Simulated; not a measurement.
# H6O2Si2 (SMILES O[SiH2]O[SiH3]): what the fields show

The calculation's input:

```
crystal:
  periodic: [false, false, false]
  atoms:
    - { symbol: O, position_ang: [-1.9901, 1.5789, -0.0765] }
    - { symbol: Si, position_ang: [-0.4624, 1.194, -0.328] }
    - { symbol: O, position_ang: [-0.2864, -0.3557, 0.1712] }
    - { symbol: Si, position_ang: [1.0466, -1.4524, 0.2768] }
    - { symbol: H, position_ang: [-2.5837, 0.9183, 0.2836] }
    - { symbol: H, position_ang: [0.4129, 2.1187, 0.4496] }
    - { symbol: H, position_ang: [-0.1126, 1.3011, -1.7632] }
    - { symbol: H, position_ang: [1.5434, -1.7183, -1.083] }
    - { symbol: H, position_ang: [0.4561, -2.705, 0.9083] }
    - { symbol: H, position_ang: [2.0593, -0.9307, 1.1642] }
basis:
  gaussian: { orbitals: "6-31G*" }
hamiltonian:
  xc: pbe
  dispersion: d4
relax:
  f_tol: 0.015
  max_steps: 40
output:
  orbitals: {}
```

Run with:

```sh
dft run input.yaml --threads 1 --pin off --max-ram 2048MiB --backend cpu --events-out ev --progress --plain --runs-dir out
```

The fields are those of the relaxed geometry.

Level of theory: RKS PBE-D4/6-31G*.

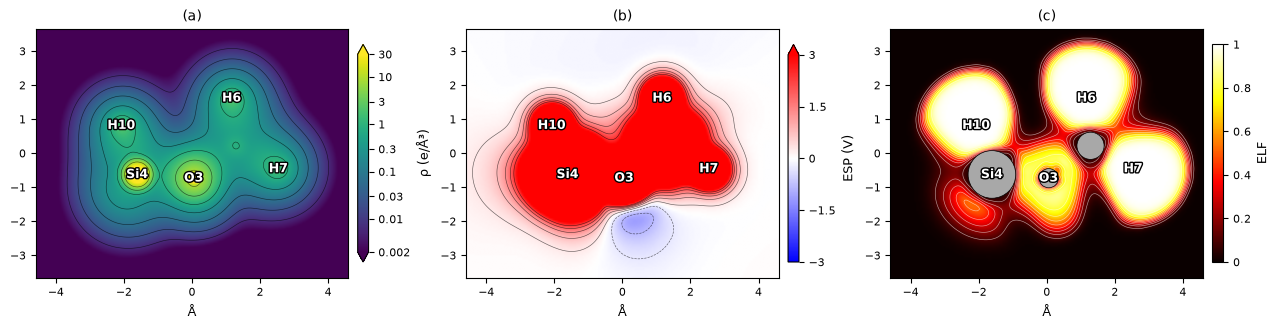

Figure 1. (a) total electron density; (b) molecular electrostatic potential; (c) ELF on the plane of atoms O3, Si4 and H10. Grey discs cover the atomic cores in the ELF map.

Q: Interpret the plot.

A:
- Atoms in the plane: O, Si and H.
- Si–O (1.67 Å): the density is about 1 e/Å³ at the midpoint; the ELF peaks at about 0.85 between the atoms; a shared but strongly polarised pair.
- Si–H (1.50 Å): ρ at the midpoint is about 0.78 e/Å³; the ELF climbs to about 1 towards the hydrogen, as it does in any bond to H.
- The ELF also peaks beside O3, away from the bonds: lone-pair regions.
- In this plane, outside the dense part of the molecule, the potential is most negative (−1.1 V) near O3.

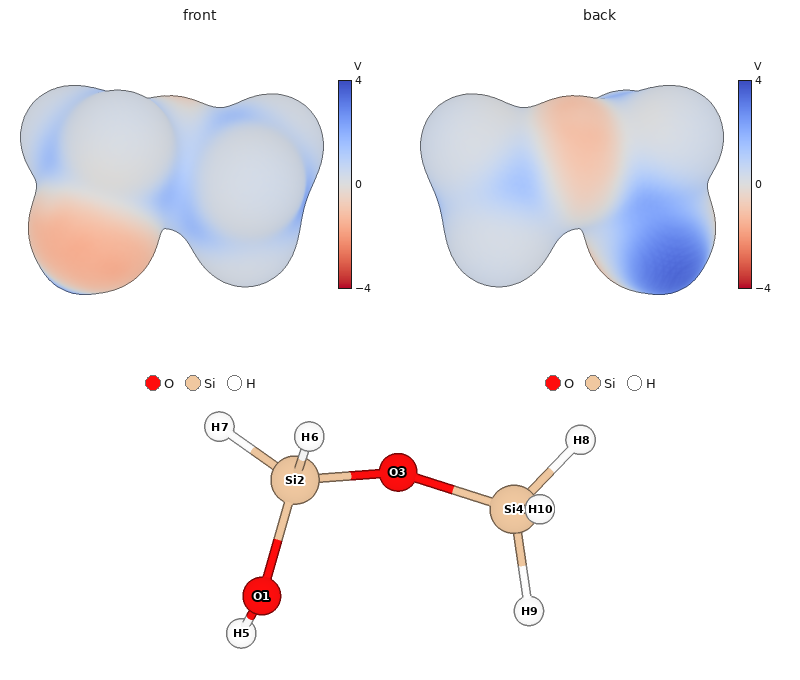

Figure 2. The molecular electrostatic potential painted on the density surface at 0.004 e/bohr³, seen from the front and from behind; the colour scale runs from red (negative) to blue (positive). The bare structure is drawn below in the same view.

Q: Where is the surface potential most negative and most positive?

A: The most negative region (about −1.5 V) lies over O1, the most positive (about +3.4 V) over H5. O1 is a likely acceptor of a hydrogen bond.

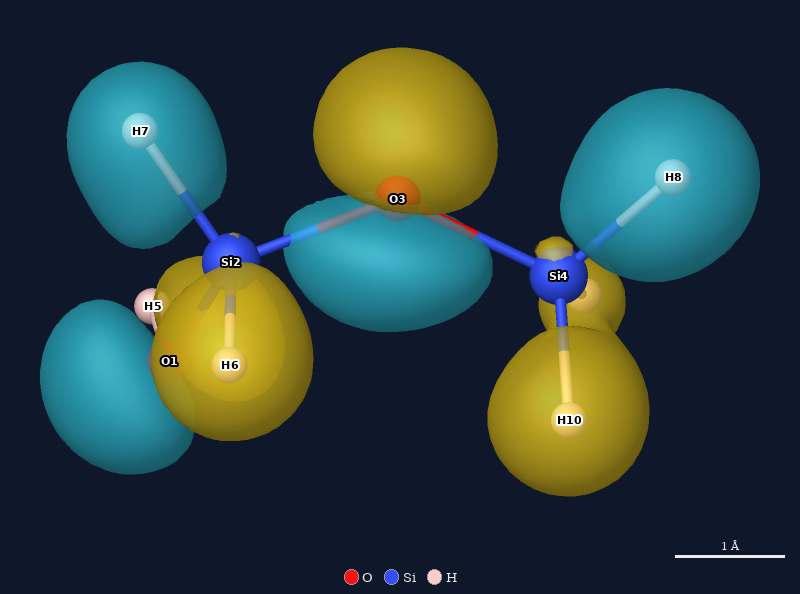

Figure 3. The HOMO−1 at ±0.1 Å⁻³ᐟ² (yellow and cyan are the two phases), seen from one side.

Q: Where does this orbital lie, and at what energy?

A: It lies mainly on O3 (about 35 %), O1 (about 20 %), Si4 (about 10 %), Si2 (about 10 %) and H8 (about 10 %). Its energy is −7.26 eV.

The PBE-D4/6-31G* relaxation behind this (10 atoms in its input) took 52 s of wall time on one thread of Intel Xeon Platinum 8375C (Ice Lake), with a peak memory of 0.13 GiB. The host was shared, so the time is rough. The program was a development build.
